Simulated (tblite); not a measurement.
# Run report: Si2PH5O5, geometry relaxation (part 1 of 2)

The run: geometry relaxation of Si2PH5O5, SMILES O=P1(O)O[SiH2]O[SiH2]O1. Method and program: GFN2-xTB geometry optimisation, gas phase (tblite 0.8.0).

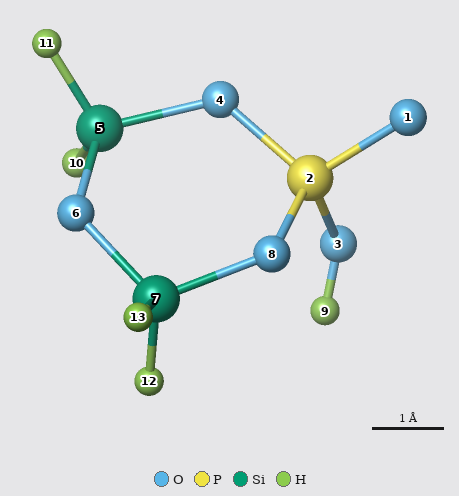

Fig. 1: The starting structure (ball-and-stick view, seen at a tilt; atoms are numbered from 1 in the order of the input).

Results in brief

| quantity | value |
| --- | --- |
| outcome | converged |
| total energy | −796.2492 eV |
| hardware | 1 CPU thread, shared host |
| wall time | 2.5 s |
| peak memory | 0.18 GiB |

The input
```
{"job": {"kind": "relax", "xc": "GFN2-xTB", "basis": "xTB"}, "charge": 0, "multiplicity": 1}
O      1.064435    -2.008879    -2.820826
P      0.300907    -1.338767    -1.418548
O     -1.433569    -1.440574    -1.589680
O      0.767557     0.327733    -1.221930
Si     0.705109     1.219400     0.304794
O      1.082902     0.116321     1.635419
Si     0.736735    -1.626338     1.658901
O      0.769859    -2.236110    -0.008284
H     -2.047863    -1.810176    -0.924547
H     -0.576971     1.780556     0.466852
H      1.693169     2.278694     0.243499
H     -0.526032    -1.870663     2.202443
H      1.748755    -2.301398     2.411695
```

The first line tells a small driver script what to run in tblite; the rest is the geometry in Å.

Run as:
```bash
OMP_NUM_THREADS=1 python <driver script> task.json out
```

Log
```
step      E/eV     max force
  0    -792.09285    8.228
  1    -794.05874    4.983
  2    -794.44403   14.040
  3    -795.29757    1.278
  4    -795.52184    0.996
  5    -795.64730    0.750
  6    -795.71225    0.628
  7    -795.78052    0.659
  8    -795.84661    0.776
  9    -795.91702    0.578
 10    -795.96267    0.640
 11    -795.99370    0.503
 12    -796.00595    0.381
 13    -796.01465    0.214
 14    -796.02135    0.212
 15    -796.02611    0.213
 16    -796.02931    0.151
 17    -796.03245    0.170
 18    -796.03574    0.155
 19    -796.03830    0.173
 20    -796.03993    0.139
 21    -796.04147    0.140
 22    -796.04360    0.211
 23    -796.04629    0.202
 24    -796.04894    0.169
 25    -796.05146    0.167
 26    -796.05482    0.317
 27    -796.06062    0.500
 28    -796.06886    0.603
 29    -796.07841    0.471
 30    -796.08113    0.680
 31    -796.08721    0.374
 32    -796.09121    0.168
 33    -796.09496    0.212
 34    -796.10162    0.436
 35    -796.10762    0.298
 36    -796.11384    0.273
 37    -796.11644    0.172
 38    -796.11892    0.180
 39    -796.12252    0.149
 40    -796.13214    0.124
 41    -796.13468    0.122
 42    -796.13587    0.190
 43    -796.13755    0.111
 44    -796.13937    0.106
 45    -796.14280    0.095
 46    -796.14391    0.109
 47    -796.14538    0.159
 48    -796.14672    0.140
 49    -796.14847    0.098
 50    -796.15020    0.103
 51    -796.15213    0.116
 52    -796.15428    0.137
 53    -796.15684    0.141
 54    -796.15995    0.217
 55    -796.16272    0.222
 56    -796.16708    0.215
 57    -796.17284    0.225
 58    -796.18031    0.224
 59    -796.18830    0.468
 60    -796.19738    0.396
 61    -796.20844    0.402
 62    -796.21897    0.313
 63    -796.22455    0.315
 64    -796.22985    0.224
 65    -796.23329    0.227
 66    -796.23516    0.203
 67    -796.23803    0.228
 68    -796.24118    0.189
 69    -796.24285    0.149
 70    -796.24398    0.085
 71    -796.24484    0.107
 72    -796.24532    0.069
 73    -796.24551    0.034
 74    -796.24562    0.030
 75    -796.24577    0.042
 76    -796.24602    0.064
 77    -796.24642    0.069
 78    -796.24688    0.053
 79    -796.24721    0.036
 80    -796.24741    0.029
 81    -796.24757    0.046
 82    -796.24781    0.058
 83    -796.24812    0.055
 84    -796.24836    0.035
 85    -796.24850    0.038
 86    -796.24861    0.035
 87    -796.24876    0.048
 88    -796.24892    0.047
 89    -796.24903    0.029
 90    -796.24907    0.020
 91    -796.24909    0.017
 92    -796.24911    0.012
 93    -796.24913    0.013
 94    -796.24915    0.012
 95    -796.24917    0.011
 96    -796.24918    0.009
 97    -796.24919    0.008
 98    -796.24920    0.005
```

Trajectory as extended XYZ (Å, eV, eV/Å), 26 frames, from step=0 to step=98
```
13
Properties=species:S:1:pos:R:3:forces:R:3 step=0 energy=-792.09285
O     1.0644   -2.0089   -2.8208   -3.6380   3.2480   6.6270
P     0.3009   -1.3388   -1.4185    2.8380  -2.3490  -4.4520
O    -1.4336   -1.4406   -1.5897    2.6070   0.3480   0.9260
O     0.7676    0.3277   -1.2219   -1.4440  -2.3710   2.0720
Si    0.7051    1.2194    0.3048    1.5280  -2.8210  -0.0280
O     1.0829    0.1163    1.6354   -1.3120  -1.1870  -2.2300
Si    0.7367   -1.6263    1.6589    1.6070   2.2160  -2.6980
O     0.7699   -2.2361   -0.0083   -1.3640   2.9680  -0.2130
H    -2.0479   -1.8102   -0.9245    1.0120   0.2920  -0.3210
H    -0.5770    1.7806    0.4669   -1.1590   0.0970   0.1610
H     1.6932    2.2787    0.2435    0.2920  -0.3490  -0.0840
H    -0.5260   -1.8707    2.2024   -1.5070  -0.0440   0.3500
H     1.7488   -2.3014    2.4117    0.5410  -0.0470  -0.1110
13
Properties=species:S:1:pos:R:3:forces:R:3 step=4 energy=-795.52184
O     0.9543   -1.8995   -2.6094   -0.1570   0.4470   0.8760
P     0.3213   -1.3550   -1.4138    0.2060  -0.0610  -0.1630
O    -1.2757   -1.4294   -1.5435    0.0980   0.2000   0.1230
O     0.6911    0.1824   -1.1095   -0.3230   0.1170   0.4010
Si    0.7378    1.0943    0.2796   -0.5540   0.5210  -0.4400
O     1.0191    0.0544    1.5078    0.0100   0.0240  -0.1520
Si    0.7715   -1.5519    1.5367   -0.5100  -0.7260   0.4270
O     0.7020   -2.0706   -0.0302   -0.1760  -0.0160   0.4220
H    -1.9525   -1.7811   -0.9520    0.7300   0.2010   0.0550
H    -0.5972    1.7568    0.4710    0.3990  -0.5780  -0.0670
H     1.7037    2.2271    0.2368   -0.0500  -0.9610  -0.1320
H    -0.5558   -1.8562    2.1911    0.4420   0.3230  -0.5190
H     1.7654   -2.2817    2.3751   -0.1170   0.5100  -0.8310
13
Properties=species:S:1:pos:R:3:forces:R:3 step=8 energy=-795.84661
O     0.9826   -1.8579   -2.5346    0.6450  -0.2130  -0.3430
P     0.3317   -1.3401   -1.3640   -0.3890   0.2180   0.3500
O    -1.2504   -1.3778   -1.5457   -0.1080   0.0220   0.2440
O     0.6325    0.1956   -1.0778   -0.0290  -0.0820  -0.2730
Si    0.6904    1.0962    0.2701    0.1540  -0.3660   0.1010
O     0.9994    0.0379    1.4688    0.0110   0.1910   0.3280
Si    0.7284   -1.5552    1.5541    0.1950   0.2180  -0.3960
O     0.6597   -2.0861    0.0126   -0.2290  -0.0800  -0.3060
H    -1.8543   -1.7621   -0.9101    0.2750   0.0770   0.1110
H    -0.5953    1.6864    0.4680   -0.7050   0.1450   0.1390
H     1.7259    2.0869    0.2074    0.4540  -0.0610  -0.1250
H    -0.5508   -1.8145    2.1347   -0.7370  -0.0080   0.2430
H     1.7851   -2.2196    2.2564    0.4630  -0.0590  -0.0720
13
Properties=species:S:1:pos:R:3:forces:R:3 step=12 energy=-796.00595
O     1.0780   -1.8395   -2.4801   -0.0220  -0.0280   0.0530
P     0.3281   -1.3259   -1.3548    0.1720  -0.0470  -0.3370
O    -1.2504   -1.3319   -1.5279   -0.0590  -0.1540  -0.0620
O     0.5912    0.2110   -1.0911    0.1490   0.0080   0.1410
Si    0.6575    1.0804    0.2793   -0.0290   0.0980   0.0890
O     0.9861    0.0508    1.4998   -0.1670  -0.0550   0.0030
Si    0.7017   -1.5464    1.5386   -0.0730  -0.0470   0.0670
O     0.5897   -2.1115    0.0088   -0.1390   0.2820  -0.0090
H    -1.7582   -1.7475   -0.8380   -0.0460  -0.0610   0.1320
H    -0.6781    1.6426    0.4850    0.1040  -0.0230   0.0410
H     1.8063    1.9560    0.1630   -0.0010  -0.0580  -0.0310
H    -0.6300   -1.7758    2.1162    0.1450   0.0450   0.0120
H     1.8630   -2.1726    2.1410   -0.0340   0.0390  -0.1000
13
Properties=species:S:1:pos:R:3:forces:R:3 step=16 energy=-796.02931
O     1.0976   -1.8476   -2.4825   -0.0600   0.0360  -0.0250
P     0.3314   -1.3179   -1.3776   -0.0770   0.0290   0.1260
O    -1.2556   -1.3560   -1.5354    0.0310  -0.1020  -0.0870
O     0.6096    0.2107   -1.0795    0.0080   0.0160  -0.0950
Si    0.6540    1.0845    0.2928    0.0410  -0.0550  -0.0520
O     0.9555    0.0501    1.5108   -0.0740   0.0730   0.1030
Si    0.6915   -1.5486    1.5387    0.0190   0.0350  -0.0300
O     0.5580   -2.0755    0.0040    0.0000  -0.0880   0.0010
H    -1.7431   -1.7501   -0.8120    0.1020   0.0610  -0.0380
H    -0.6792    1.6377    0.4963    0.0220   0.0490   0.0260
H     1.8203    1.9306    0.1522    0.0010   0.0010   0.0120
H    -0.6268   -1.7663    2.1230   -0.0220  -0.0420   0.1040
H     1.8717   -2.1618    2.1089    0.0080  -0.0110  -0.0470
13
Properties=species:S:1:pos:R:3:forces:R:3 step=20 energy=-796.03993
O     1.0928   -1.8418   -2.4844    0.0450   0.0080  -0.0130
P     0.3266   -1.3150   -1.3785    0.0550  -0.0790  -0.0820
O    -1.2519   -1.3889   -1.5609    0.0150   0.0260   0.0020
O     0.6178    0.2142   -1.0877   -0.1180  -0.0490   0.0540
Si    0.6575    1.0790    0.2916   -0.0210   0.0440  -0.0160
O     0.9196    0.0622    1.5337   -0.0280  -0.0110  -0.0380
Si    0.6853   -1.5421    1.5390   -0.0280  -0.0190   0.0490
O     0.5410   -2.0724    0.0062    0.0080   0.0140   0.0160
H    -1.7172   -1.7386   -0.8029   -0.0300   0.0550  -0.0030
H    -0.6692    1.6453    0.5065    0.0190   0.0510  -0.0240
H     1.8279    1.9166    0.1493    0.0330   0.0090   0.0160
H    -0.6227   -1.7710    2.1485    0.0220  -0.0470   0.0560
H     1.8775   -2.1577    2.0794    0.0270  -0.0010  -0.0190
13
Properties=species:S:1:pos:R:3:forces:R:3 step=24 energy=-796.04894
O     1.1064   -1.8366   -2.4956    0.1120  -0.0490   0.0290
P     0.3308   -1.3325   -1.3871   -0.0610   0.0970   0.1240
O    -1.2421   -1.4134   -1.5842   -0.0560  -0.0920  -0.0090
O     0.5835    0.2015   -1.0803    0.0140   0.0820  -0.0130
Si    0.6573    1.0845    0.2835    0.0180  -0.0330   0.0850
O     0.8802    0.0688    1.5395   -0.0130  -0.0630  -0.0770
Si    0.6762   -1.5415    1.5500    0.0640   0.0100  -0.0600
O     0.5332   -2.0703    0.0117    0.0110  -0.0380  -0.0070
H    -1.7063   -1.7053   -0.8017   -0.0750   0.0640  -0.0110
H    -0.6550    1.6754    0.5054   -0.0200   0.0810  -0.0460
H     1.8430    1.9097    0.1542   -0.0220  -0.0670  -0.0030
H    -0.6121   -1.7951    2.1930    0.0460  -0.0330  -0.0120
H     1.8900   -2.1555    2.0514   -0.0180   0.0410   0.0000
13
Properties=species:S:1:pos:R:3:forces:R:3 step=28 energy=-796.06886
O     1.1684   -1.8280   -2.4658   -0.2800   0.2250   0.4850
P     0.3312   -1.3436   -1.3816    0.1080  -0.1280  -0.3430
O    -1.2343   -1.4938   -1.6280    0.0900  -0.0880   0.2150
O     0.5038    0.2049   -1.0667    0.0080  -0.0540  -0.0850
Si    0.6490    1.0927    0.2893   -0.1670   0.0820  -0.2010
O     0.8002    0.0568    1.5236    0.0530   0.1040   0.2790
Si    0.6736   -1.5521    1.5514   -0.0750  -0.2170  -0.0100
O     0.5195   -2.0834    0.0190   -0.0740   0.0190  -0.1080
H    -1.7181   -1.6031   -0.8056   -0.0160   0.0860  -0.2170
H    -0.6316    1.7690    0.4789    0.0590   0.0070  -0.0110
H     1.8707    1.8583    0.1629    0.0540  -0.0290   0.0020
H    -0.5657   -1.8579    2.2700    0.0710   0.0070  -0.1210
H     1.9184   -2.1300    1.9925    0.1680  -0.0140   0.1150
13
Properties=species:S:1:pos:R:3:forces:R:3 step=32 energy=-796.09121
O     1.1995   -1.8132   -2.4210    0.0590   0.0150  -0.1320
P     0.3244   -1.3479   -1.3730   -0.0310  -0.0160   0.0480
O    -1.2243   -1.5493   -1.6362   -0.0360  -0.0170  -0.0630
O     0.4497    0.2071   -1.0676   -0.0470  -0.0320   0.0150
Si    0.6333    1.0966    0.2833    0.0290  -0.0820   0.0280
O     0.7639    0.0508    1.5239   -0.0390   0.0280   0.0410
Si    0.6801   -1.5719    1.5462    0.1100   0.0950   0.0830
O     0.5125   -2.0979    0.0170   -0.0640   0.0580   0.0970
H    -1.7460   -1.5267   -0.8346   -0.0700   0.0490  -0.0630
H    -0.6144    1.8342    0.4533    0.0370  -0.0500   0.0170
H     1.8855    1.8237    0.1708   -0.0200  -0.0680  -0.0120
H    -0.5285   -1.9013    2.2966   -0.0050  -0.0080  -0.1130
H     1.9494   -2.1144    1.9810    0.0770   0.0280   0.0550
13
Properties=species:S:1:pos:R:3:forces:R:3 step=36 energy=-796.11384
O     1.2377   -1.7818   -2.3935   -0.0890  -0.0660   0.0960
P     0.3146   -1.3659   -1.3614   -0.0030   0.0210  -0.0260
O    -1.2210   -1.6114   -1.6607   -0.0980   0.0230   0.0920
O     0.3678    0.1939   -1.0583   -0.0340   0.0200   0.0510
Si    0.6227    1.0777    0.2802    0.0130   0.0500   0.0380
O     0.7042    0.0576    1.5435    0.0610  -0.0030   0.0660
Si    0.7146   -1.5658    1.5686   -0.0450  -0.0100  -0.0600
O     0.4795   -2.0905    0.0459    0.0770   0.0120  -0.0510
H    -1.7771   -1.4284   -0.8968    0.0760  -0.0460  -0.2580
H    -0.5801    1.8824    0.4351   -0.0330  -0.0400   0.0380
H     1.9007    1.7522    0.1723    0.0680  -0.0370  -0.0420
H    -0.4887   -1.9494    2.2941   -0.0020  -0.0220   0.0390
H     2.0102   -2.0807    1.9707    0.0100   0.0990   0.0150
13
Properties=species:S:1:pos:R:3:forces:R:3 step=40 energy=-796.13214
O     1.2499   -1.7815   -2.3472    0.0170   0.0290  -0.0910
P     0.2949   -1.3691   -1.3458    0.0000   0.0090  -0.0020
O    -1.2235   -1.6609   -1.6883    0.0630   0.0370   0.0290
O     0.2799    0.1909   -1.0289   -0.0060  -0.0150   0.0180
Si    0.6200    1.0747    0.2952    0.0110  -0.0530   0.0030
O     0.6877    0.0605    1.5668    0.0280   0.0160  -0.0370
Si    0.7371   -1.5654    1.5738   -0.0530   0.0050   0.0850
O     0.4851   -2.0871    0.0562   -0.0390  -0.0300   0.0390
H    -1.8231   -1.3494   -1.0089   -0.0190  -0.0440  -0.0830
H    -0.5635    1.9130    0.4285    0.0270  -0.0320   0.0820
H     1.9322    1.6823    0.1605   -0.0030  -0.0220  -0.0380
H    -0.4520   -2.0025    2.2974    0.0560   0.0240   0.0460
H     2.0602   -2.0156    1.9804   -0.0810   0.0780  -0.0510
13
Properties=species:S:1:pos:R:3:forces:R:3 step=44 energy=-796.13937
O     1.2468   -1.7774   -2.3501    0.0500   0.0670   0.0450
P     0.2932   -1.3720   -1.3429    0.0330  -0.0270  -0.0050
O    -1.2144   -1.6726   -1.7074    0.0240  -0.0290  -0.0150
O     0.2519    0.1844   -1.0136    0.0370   0.0050  -0.0500
Si    0.6258    1.0675    0.3001   -0.0040   0.0110  -0.0070
O     0.6798    0.0680    1.5809    0.0200  -0.0190  -0.0040
Si    0.7309   -1.5566    1.5855    0.0060  -0.0040  -0.0720
O     0.4778   -2.0829    0.0668   -0.0500  -0.0170  -0.0180
H    -1.8268   -1.3360   -1.0558   -0.1050  -0.0140   0.0050
H    -0.5537    1.9061    0.4504    0.0230   0.0200   0.0580
H     1.9474    1.6511    0.1457   -0.0240  -0.0170  -0.0290
H    -0.4400   -2.0126    2.3155   -0.0230   0.0130   0.0820
H     2.0662   -1.9772    1.9648    0.0120   0.0100   0.0110
```

Hardware: one thread of Arm Neoverse V2. The machine was shared with other jobs.
